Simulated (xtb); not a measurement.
**Run report: Si2H4Cl2O, frequency calculation (part 1 of 2)**

Si2H4Cl2O, SMILES O[SiH2][SiH](Cl)Cl, computed with GFN2-xTB (xtb 6.7.1).

The geometry was optimised with GFN2-xTB.

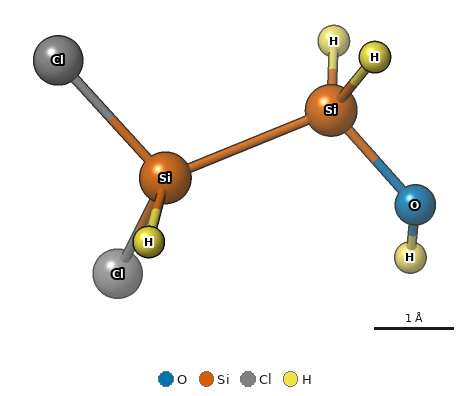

Figure 1. The input geometry (ball-and-stick view, seen at a tilt). Bond lengths as drawn: Cl–Si 2.03 to 2.04 Å, H–O 0.95 Å, H–Si 1.46 to 1.47 Å, O–Si 1.62 Å and Si–Si 2.32 Å.

## The input (struc.xyz)
```
9

O     -0.651218     0.664324     1.827108
Si     0.578179     0.158866     0.896969
Si    -0.124238    -0.092309    -1.295771
Cl     1.383277    -0.811955    -2.450503
Cl    -1.669227    -1.419298    -1.434792
H     -1.465120     0.181990     1.943418
H      1.511369     1.266657     1.060911
H      1.146414    -1.078077     1.449900
H     -0.620736     1.083303    -2.014340
```

## File xtb.inp
```
$hess
   step=0.0002
$end
```

Run on 1 thread of Intel Xeon @ 2.70GHz, 189 GiB of memory available, shared host.

Run as:
```bash
xtb struc.xyz --input xtb.inp --hess -P 1 > run.log 2> xtb.err
```

## What the program printed
```
* xtb version 6.7.1
   ID    Z sym.   atoms
    1    8 O      1
    2   14 Si     2, 3
    3   17 Cl     4, 5
    4    1 H      6-9

           -------------------------------------------------
          |                Calculation Setup                |
           -------------------------------------------------

          program call               : xtb struc.xyz --input xtb.inp --hess -P 1
          coordinate file            : struc.xyz
          omp threads                :                     1

           -------------------------------------------------
          |                 G F N 2 - x T B                 |
           -------------------------------------------------

      * Hamiltonian:
        H0-scaling (s, p, d)           1.850000    2.230000    2.230000
        zeta-weighting                 0.500000
      * Dispersion:
        s8                             2.700000
        a1                             0.520000
        a2                             5.000000
        s9                             5.000000
      * Repulsion:
        kExp                           1.500000    1.000000
        rExp                           1.000000
      * Coulomb:
        alpha                          2.000000
        third order                    shell-resolved
        anisotropic                    true
        a3                             3.000000
        a5                             4.000000
        cn-shift                       1.200000
        cn-exp                         4.000000
        max-rad                        5.000000

          ...................................................
          :                      SETUP                      :
          :.................................................:
          :  # basis functions                  48          :
          :  # atomic orbitals                  44          :
          :  # shells                           18          :
          :  # electrons                        32          :
          :  max. iterations                   250          :
          :  Hamiltonian                  GFN2-xTB          :
          :  restarted?                      false          :
          :  GBSA solvation                  false          :
          :  PC potential                    false          :
          :  electronic temp.          300.0000000     K    :
          :  accuracy                    1.0000000          :
          :  -> integral cutoff          0.2500000E+02      :
          :  -> integral neglect         0.1000000E-07      :
          :  -> SCF convergence          0.1000000E-05 Eh   :
          :  -> wf. convergence          0.1000000E-03 e    :
          :  Broyden damping             0.4000000          :
          :  net charge                          0          :
          :  unpaired electrons                  0          :
          ...................................................

 iter      E             dE          RMSdq      gap      omega  full diag
   1    -18.7821635 -0.187822E+02  0.752E+00    4.85       0.0  T
   2    -18.8676444 -0.854809E-01  0.396E+00    4.21       1.0  T
   3    -18.8729416 -0.529719E-02  0.253E+00    4.50       1.0  T
   4    -18.8757628 -0.282121E-02  0.136E+00    4.38       1.0  T
   5    -18.8791759 -0.341307E-02  0.687E-01    4.44       1.0  T
   6    -18.8791685  0.736844E-05  0.305E-01    4.43       1.0  T
   7    -18.8792720 -0.103551E-03  0.147E-01    4.41       1.0  T
   8    -18.8793346 -0.625477E-04  0.521E-02    4.42       1.0  T
   9    -18.8793381 -0.353884E-05  0.348E-02    4.42       1.0  T
  10    -18.8793378  0.314438E-06  0.352E-02    4.41       1.0  T
  11    -18.8793418 -0.401944E-05  0.925E-03    4.42       3.6  T
  12    -18.8793422 -0.329231E-06  0.512E-03    4.42       6.5  T
  13    -18.8793423 -0.998965E-07  0.399E-03    4.42       8.4  T
  14    -18.8793423 -0.740567E-07  0.257E-03    4.42      13.0  T
  15    -18.8793424 -0.248975E-07  0.111E-03    4.42      30.0  T
  16    -18.8793424 -0.413960E-08  0.610E-04    4.42      54.7  T
  17    -18.8793424 -0.102478E-08  0.318E-04    4.42     104.7  T

   *** convergence criteria satisfied after 17 iterations ***

         #    Occupation            Energy/Eh            Energy/eV
      -------------------------------------------------------------
         1        2.0000           -1.0678575             -29.0579
       ...           ...                  ...                  ...
        10        2.0000           -0.4706343             -12.8066
        11        2.0000           -0.4522007             -12.3050
        12        2.0000           -0.4407133             -11.9924
        13        2.0000           -0.4355974             -11.8532
        14        2.0000           -0.4341838             -11.8147
        15        2.0000           -0.4326150             -11.7721
        16        2.0000           -0.3863170             -10.5122 (HOMO)
        17                         -0.2240388              -6.0964 (LUMO)
        18                         -0.2187149              -5.9515
        19                         -0.1789856              -4.8704
        20                         -0.1666241              -4.5341
        21                         -0.1415792              -3.8526
       ...                                ...                  ...
        44                          0.8812217              23.9793
      -------------------------------------------------------------
                  HL-Gap            0.1622783 Eh            4.4158 eV
             Fermi-level           -0.3051779 Eh           -8.3043 eV

 SCC (total)                   0 d,  0 h,  0 min,  0.012 sec
 SCC setup                      ...        0 min,  0.000 sec (  0.704%)
 Dispersion                     ...        0 min,  0.000 sec (  0.234%)
 classical contributions        ...        0 min,  0.000 sec (  0.097%)
 integral evaluation            ...        0 min,  0.002 sec ( 13.035%)
 iterations                     ...        0 min,  0.007 sec ( 52.889%)
 molecular gradient             ...        0 min,  0.004 sec ( 31.868%)
 printout                       ...        0 min,  0.000 sec (  1.094%)

         :::::::::::::::::::::::::::::::::::::::::::::::::::::
         ::                     SUMMARY                     ::
         :::::::::::::::::::::::::::::::::::::::::::::::::::::
         :: total energy             -18.801289001327 Eh    ::
         :: gradient norm              0.000045999570 Eh/a0 ::
         :: HOMO-LUMO gap              4.415816987849 eV    ::
         ::.................................................::
         :: SCC energy               -18.879328631070 Eh    ::
         :: -> isotropic ES            0.055305587360 Eh    ::
         :: -> anisotropic ES         -0.000994863829 Eh    ::
         :: -> anisotropic XC         -0.000151175475 Eh    ::
         :: -> dispersion             -0.007449665572 Eh    ::
         :: repulsion energy           0.078039629743 Eh    ::
         :: add. restraining           0.000000000000 Eh    ::
         :: total charge              -0.000000000000 e     ::
         :::::::::::::::::::::::::::::::::::::::::::::::::::::

           -------------------------------------------------
          |                Numerical Hessian                |
           -------------------------------------------------
step length          :   0.00020
SCC accuracy         :   0.30000
Hessian scale factor :   1.00000
frozen atoms in %    :   0.00000    0
RMS gradient         :   0.00005
estimated CPU  time      0.01 min

writing file <hessian>.

 projected vibrational frequencies (cm⁻¹)
eigval :       -0.00    -0.00    -0.00    -0.00     0.00     0.00
eigval :       20.06    77.11   125.98   156.83   192.09   293.49
eigval :      374.15   453.07   491.95   521.19   606.42   632.49
eigval :      653.90   734.74   776.70   785.07   906.48  2200.44
eigval :     2218.10  2310.23  3669.45
           -------------------------------------------------
          |                Property Printout                |
           -------------------------------------------------

    * Orbital Energies and Occupations

         #    Occupation            Energy/Eh            Energy/eV
      -------------------------------------------------------------
         1        2.0000           -1.0678582             -29.0579
       ...           ...                  ...                  ...
         4        2.0000           -0.6946531             -18.9025
         5        2.0000           -0.6476006             -17.6221
         6        2.0000           -0.5607574             -15.2590
         7        2.0000           -0.5004293             -13.6174
         8        2.0000           -0.4946088             -13.4590
         9        2.0000           -0.4720305             -12.8446
        10        2.0000           -0.4706348             -12.8066
        11        2.0000           -0.4522013             -12.3050
        12        2.0000           -0.4407142             -11.9924
        13        2.0000           -0.4355981             -11.8532
        14        2.0000           -0.4341845             -11.8148
        15        2.0000           -0.4326159             -11.7721
        16        2.0000           -0.3863169             -10.5122 (HOMO)
        17                         -0.2240383              -6.0964 (LUMO)
        18                         -0.2187148              -5.9515
        19                         -0.1789854              -4.8704
        20                         -0.1666240              -4.5341
        21                         -0.1415798              -3.8526
        22                         -0.1310790              -3.5668
        23                         -0.0511999              -1.3932
        24                         -0.0448673              -1.2209
        25                         -0.0189363              -0.5153
        26                         -0.0137254              -0.3735
        27                          0.0018290               0.0498
       ...                                ...                  ...
        44                          0.8812211              23.9792
      -------------------------------------------------------------
                  HL-Gap            0.1622785 Eh            4.4158 eV
             Fermi-level           -0.3051776 Eh           -8.3043 eV

     #   Z          covCN         q      C6AA      α(0)
     1   8 O        1.576    -0.474    22.384     6.384
     2  14 Si       3.550     0.452   100.239    19.285
     3  14 Si       3.466     0.459   103.177    19.743
     4  17 Cl       0.809    -0.273   107.749    15.879
     5  17 Cl       0.809    -0.266   107.521    15.862
     6   1 H        0.808     0.308     0.697     1.311
     7   1 H        0.920    -0.079     4.881     3.455
     8   1 H        0.917    -0.076     4.789     3.423
     9   1 H        0.918    -0.050     4.102     3.168
```
